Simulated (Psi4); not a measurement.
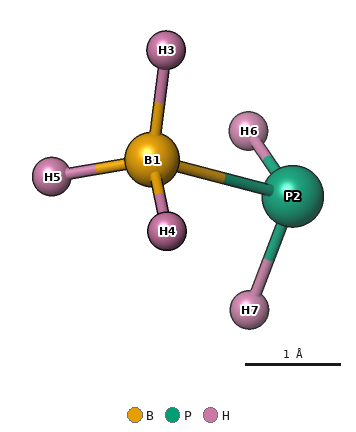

Figure 1. The structure (ball-and-stick view, seen at a tilt; atoms are numbered from 1 in the order of the input). Bond lengths as drawn: B–H 1.21 Å, B–P 1.99 Å and H–P 1.38 to 1.39 Å.

# Single-point calculation, with input and output: BPH$_{5}$ (charge −1)

- system: BPH$_{5}$, charge −1, SMILES [BH3-]P
- method: ACPF/jun-cc-pV(D+d)Z, RHF (Psi4 1.11)

The run did not end well. The geometry comes from this level: GFN2-xTB.

### Input (input.inp)
```
memory 1600 MB

molecule {
  -1 1
  B
  P 1 r2
  H 1 r3 2 a3
  H 1 r4 3 a4 2 d4
  H 1 r5 4 a5 3 d5
  H 2 r6 1 a6 5 d6
  H 2 r7 6 a7 1 d7

  r2 = 1.99212
  r3 = 1.211521
  a3 = 106.07151
  r4 = 1.211505
  a4 = 110.90044
  d4 = 114.74819
  r5 = 1.209571
  a5 = 112.22692
  d5 = -126.44157
  r6 = 1.384804
  a6 = 99.53269
  d6 = 46.26201
  r7 = 1.385438
  a7 = 90.60908
  d7 = 99.94582
  units angstrom
}

set scf_type direct
set ints_tolerance 0.001
set maxiter 50

e_tot, wfn = energy('acpf/jun-cc-pV(D+d)Z', return_wfn=True)
```

Machine: 1 thread of AMD EPYC (Zen 5), 16 GiB of memory available, shared host.

Command:
```bash
psi4 -i input.inp -o input.out -n 1
```

### Log
```
Psi4 1.11 release

   => Loading Basis Set <=

    Name: JUN-CC-PV(D+D)Z
    Role: ORBITAL
    Keyword: BASIS

         ---------------------------------------------------------
                                   SCF
                              RHF Reference
                        1 Threads,   1525 MiB Core
         ---------------------------------------------------------

  ==> Geometry <==

    Molecular point group: c1
    Full point group: C1

    Geometry (in Angstrom), charge = -1, multiplicity = 1:

       Center              X                  Y                   Z               Mass
    ------------   -----------------  -----------------  -----------------  -----------------
         B           -0.033802616621     0.020222245917    -1.384754173395    11.009305360000
         P           -0.033802616621     0.020222245917     0.607365826605    30.973761998420
         H           -0.033802616621     1.184393284058    -1.720147863548     1.007825032230
         H           -1.061645013450    -0.526250662968    -1.720390482752     1.007825032230
         H            0.946945889507    -0.569404572170    -1.776589071231     1.007825032230
         H            1.283804179755     0.379386021717     0.836703635775     1.007825032230
         H            0.272816515092    -1.310524175146     0.840897671840     1.007825032230

  Running in c1 symmetry.

  Rotational constants: A =      2.19783  B =      0.35961  C =      0.35769 [cm^-1]
  Rotational constants: A =  65889.20492  B =  10780.85096  C =  10723.19813 [MHz]
  Nuclear repulsion =   51.156161581558976

  Charge       = -1
  Multiplicity = 1
  Electrons    = 26
  Nalpha       = 13
  Nbeta        = 13

  ==> Algorithm <==

  SCF Algorithm Type is DIRECT.
  DIIS enabled.
  MOM disabled.
  Fractional occupation disabled.
  Guess Type is SAD.
  Energy threshold   = 1.00e-08
  Density threshold  = 1.00e-08
  Integral threshold = 1.00e-03

  ==> Primary Basis <==

  Basis Set: JUN-CC-PV(D+D)Z
    Blend: JUN-CC-PV(D+D)Z
    Number of shells: 34
    Number of basis functions: 70
    Number of Cartesian functions: 73
    Spherical Harmonics?: true
    Max angular momentum: 2

   => Loading Basis Set <=

    Name: (JUN-CC-PV(D+D)Z AUX)
    Role: JKFIT
    Keyword: DF_BASIS_SCF

  Starting with a DF guess...

  ==> Integral Setup <==

  DFHelper Memory: AOs need 0.012 GiB; user supplied 1.118 GiB.
  SCF_SUBTYPE=INCORE selected. In-core MEM_DF algorithm will be used.
  Using in-core AOs.

  ==> MemDFJK: Density-Fitted J/K Matrices <==

    J tasked:                   Yes
    K tasked:                   Yes
    wK tasked:                   No
    Memory [MiB]:              1144
    Algorithm:                 Core
    Schwarz Cutoff:           1E-03
    Mask sparsity (%):       9.1020
    Fitting Condition:        1E-10

   => Auxiliary Basis Set <=

  Basis Set: (JUN-CC-PV(D+D)Z AUX)
    Blend: JUN-CC-PVDZ-JKFIT
    Number of shells: 111
    Number of basis functions: 315
    Number of Cartesian functions: 356
    Spherical Harmonics?: true
    Max angular momentum: 3

  Minimum eigenvalue in the overlap matrix is 2.8713329652E-03.
  Reciprocal condition number of the overlap matrix is 4.5818931659E-04.
    Using symmetric orthogonalization.

  ==> Pre-Iterations <==

  SCF Guess: Superposition of Atomic Densities via on-the-fly atomic UHF (no occupation information).

   -------------------------
    Irrep   Nso     Nmo
   -------------------------
     A         70      70
   -------------------------
    Total      70      70
   -------------------------

  ==> Iterations <==

                           Total Energy        Delta E     RMS |[F,P]|

   @DF-RHF iter SAD:  -367.64669054769388   -3.67647e+02   0.00000e+00
   @DF-RHF iter   1:  -368.21401839538242   -5.67328e-01   5.16081e-03 DIIS/ADIIS
   @DF-RHF iter   2:  -368.30988924373173   -9.58708e-02   2.21680e-03 DIIS/ADIIS
   @DF-RHF iter   3:  -368.32680156567261   -1.69123e-02   4.05427e-04 DIIS/ADIIS
   @DF-RHF iter   4:  -368.32805893937274   -1.25737e-03   1.03543e-04 DIIS/ADIIS
   @DF-RHF iter   5:  -368.32817588263379   -1.16943e-04   2.00821e-05 DIIS
   @DF-RHF iter   6:  -368.32818004524108   -4.16261e-06   4.58876e-06 DIIS
   @DF-RHF iter   7:  -368.32818032788026   -2.82639e-07   1.38567e-06 DIIS
   @DF-RHF iter   8:  -368.32818035018522   -2.23050e-08   3.13640e-07 DIIS
   @DF-RHF iter   9:  -368.32818035156708   -1.38186e-09   7.13380e-08 DIIS
   @DF-RHF iter  10:  -368.32818035163808   -7.09974e-11   1.75328e-08 DIIS
   @DF-RHF iter  11:  -368.32818035164206   -3.97904e-12   4.48408e-09 DIIS

  DF guess converged.

  ==> DirectJK: Integral-Direct J/K Matrices <==

    J tasked:                  Yes
    K tasked:                  Yes
    wK tasked:                  No
    Integrals threads:           1
    Screening Type:           CSAM
    Screening Cutoff:        1E-03
    Incremental Fock:           No

   @RHF iter  12:  -368.32779535540965   -3.68328e+02   3.01193e-03 DIIS/ADIIS
   @RHF iter  13:  -368.33124524836256   -3.44989e-03   2.61678e-04 DIIS/ADIIS
   @RHF iter  14:  -368.33157480998392   -3.29562e-04   1.11969e-04 DIIS/ADIIS
   @RHF iter  15:  -368.33175850930968   -1.83699e-04   1.42600e-04 DIIS/ADIIS
   @RHF iter  16:  -368.33182298702690   -6.44777e-05   1.31630e-04 DIIS/ADIIS
   @RHF iter  17:  -368.33208495028066   -2.61963e-04   1.83889e-04 DIIS/ADIIS
   @RHF iter  18:  -368.33175798202831    3.26968e-04   1.87530e-04 DIIS/ADIIS
   @RHF iter  19:  -368.33128725156888    4.70730e-04   3.19775e-04 DIIS/ADIIS
   @RHF iter  20:  -368.33189114393264   -6.03892e-04   2.09243e-04 DIIS/ADIIS
   @RHF iter  21:  -368.33214996715174   -2.58823e-04   3.11353e-04 DIIS/ADIIS
   @RHF iter  22:  -368.33196210686594    1.87860e-04   2.37605e-04 DIIS/ADIIS
   @RHF iter  23:  -368.33201890385868   -5.67970e-05   2.60880e-04 DIIS/ADIIS
   @RHF iter  24:  -368.33199124983440    2.76540e-05   2.48768e-04 DIIS/ADIIS
   @RHF iter  25:  -368.33206619356127   -7.49437e-05   2.80235e-04 DIIS/ADIIS
   @RHF iter  26:  -368.33207408750121   -7.89394e-06   2.84495e-04 DIIS/ADIIS
   @RHF iter  27:  -368.33209669263840   -2.26051e-05   2.95791e-04 DIIS/ADIIS
   @RHF iter  28:  -368.33224149427684   -1.44802e-04   3.74950e-04 DIIS/ADIIS
   @RHF iter  29:  -368.33234931802474   -1.07824e-04   4.40791e-04 DIIS/ADIIS
   @RHF iter  30:  -368.33161642869715    7.32889e-04   2.29864e-04 DIIS/ADIIS
   @RHF iter  31:  -368.33245947890595   -8.43050e-04   5.11646e-04 DIIS/ADIIS
   @RHF iter  32:  -368.33238284763621    7.66313e-05   4.59953e-04 DIIS/ADIIS
   @RHF iter  33:  -368.33260371424547   -2.20867e-04   5.99781e-04 DIIS/ADIIS
   @RHF iter  34:  -368.33358247778438   -9.78764e-04   1.21732e-03 DIIS/ADIIS
   @RHF iter  35:  -368.33178849237879    1.79399e-03   1.99393e-04 DIIS/ADIIS
   @RHF iter  36:  -368.33183504780209   -4.65554e-05   2.07412e-04 DIIS/ADIIS
   @RHF iter  37:  -368.33190665674357   -7.16089e-05   2.21809e-04 DIIS/ADIIS
   @RHF iter  38:  -368.33176482920192    1.41828e-04   2.04822e-04 DIIS/ADIIS
   @RHF iter  39:  -368.33185277435558   -8.79452e-05   2.12044e-04 DIIS/ADIIS
   @RHF iter  40:  -368.33186434556467   -1.15712e-05   2.12827e-04 DIIS/ADIIS
   @RHF iter  41:  -368.33176488525243    9.94603e-05   2.03793e-04 DIIS/ADIIS
   @RHF iter  42:  -368.33236251841402   -5.97633e-04   4.46892e-04 DIIS/ADIIS
   @RHF iter  43:  -368.33195403688313    4.08482e-04   2.36280e-04 DIIS/ADIIS
   @RHF iter  44:  -368.33171728046256    2.36756e-04   2.10960e-04 DIIS/ADIIS
   @RHF iter  45:  -368.33657987228611   -4.86259e-03   3.14722e-03 DIIS/ADIIS
   @RHF iter  46:  -368.33231072713670    4.26915e-03   4.05061e-04 DIIS/ADIIS
   @RHF iter  47:  -368.33214867088611    1.62056e-04   3.24513e-04 DIIS/ADIIS
   @RHF iter  48:  -368.33245184308396   -3.03172e-04   5.04701e-04 DIIS/ADIIS
   @RHF iter  49:  -368.33223640846398    2.15435e-04   3.73058e-04 DIIS/ADIIS
   @RHF iter  50:  -368.33218425752466    5.21509e-05   3.44414e-04 DIIS/ADIIS

PsiException: Could not converge SCF iterations in 50 iterations.

  Failed to converge.

psi4.driver.p4util.exceptions.SCFConvergenceError: Could not converge SCF iterations in 50 iterations.

Printing out the relevant lines from the Psithon --> Python processed input file:
    """)
    core.IO.set_default_namespace("")
    core.set_global_option("SCF_TYPE", "direct")
    core.set_global_option("INTS_TOLERANCE", 0.001)
    core.set_global_option("MAXITER", 50)
--> e_tot, wfn = energy('acpf/jun-cc-pV(D+d)Z', return_wfn=True)

!------------------------------------------------------!
!                                                      !
!  Could not converge SCF iterations in 50 iterations. !
!                                                      !
!------------------------------------------------------!

    Psi4 run time: 0:00:18.55
```

### Outcome

- outcome: not converged
- wall time: 20 s
- peak memory: 0.26 GiB

### What went wrong

Some settings of this run were drawn to be unusual or wrong (ints_tolerance set to 0.001; scf_type set to direct (from pk); maxiter set to 50). The run did not converge: “Could not converge SCF iterations in 50 iterations.” Its last values are not results.
